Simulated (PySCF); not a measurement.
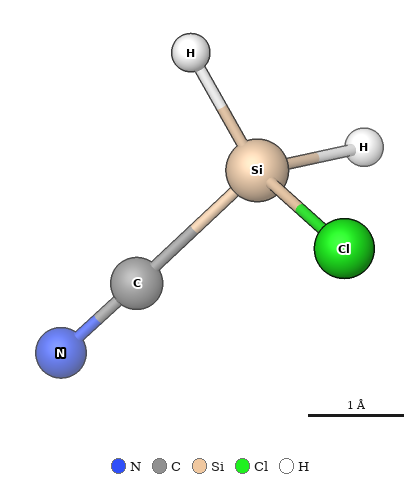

The input geometry (ball-and-stick view, seen at an oblique angle). Bond lengths as drawn: Cl–Si 2.03 Å, C–N 1.15 Å, C–Si 1.85 Å and H–Si 1.47 to 1.70 Å.

Single-point calculation of CH2ClNSi

System: CH2ClNSi.
Method: BHLYP/def2-SVPD, RKS (PySCF 2.14.0).

A bond length was changed on purpose from its optimised value.

### Input file (input.py)
```python
from pyscf import gto, dft

mol = gto.M(
    atom='''
N    0.725046  -2.319972   0.698819
C    0.418146  -1.285772   0.295819
Si  -0.045754   0.383028  -0.339781
Cl  -1.884154   0.250128  -1.200881
H    0.958546   0.774228  -1.346481
H   -0.096700   1.443000   0.983200
''',
    verbose=3,
    max_memory=1860,
    basis='def2-svpd',
    spin=0,
)

mf = dft.RKS(mol)
mf.xc = 'bhandhlyp'
mf.conv_tol = 1e-10
mf.grids.level = 5
mf.kernel()
if not mf.converged:
    mf = mf.newton().run(mf.mo_coeff, mf.mo_occ)

e_tot = mf.e_tot
print(f'total energy: {e_tot:.8f} hartree')
```

Command:
```bash
OMP_NUM_THREADS=1 python input.py
```

### What the program printed
```
converged SCF energy = -843.419859909276
total energy: -843.41985991 hartree
```

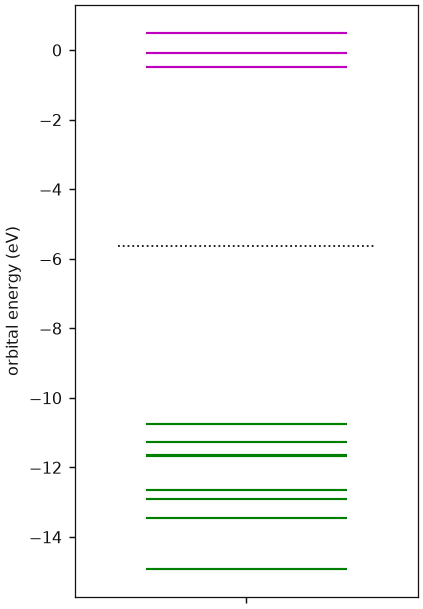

Orbital energies near the frontier; the dotted line parts filled from empty levels, and levels within 0.02 eV of each other stand side by side. Highest filled −10.76 eV, lowest empty −0.48 eV, 10.28 eV apart.

### Key numbers

```json
{"quantity": "outcome", "value": "converged"}
{"quantity": "total energy", "value": "−843.419860 hartree"}
{"quantity": "basis functions", "value": "107"}
{"quantity": "HOMO", "value": "−10.76 eV"}
{"quantity": "LUMO", "value": "−0.49 eV"}
{"quantity": "dipole moment", "value": "3.08 D"}
{"quantity": "hardware", "value": "1 thread of Intel Xeon @ 2.70GHz, 189 GiB of memory available, shared host"}
{"quantity": "wall time", "value": "20 s"}
{"quantity": "peak memory", "value": "0.56 GiB"}
```
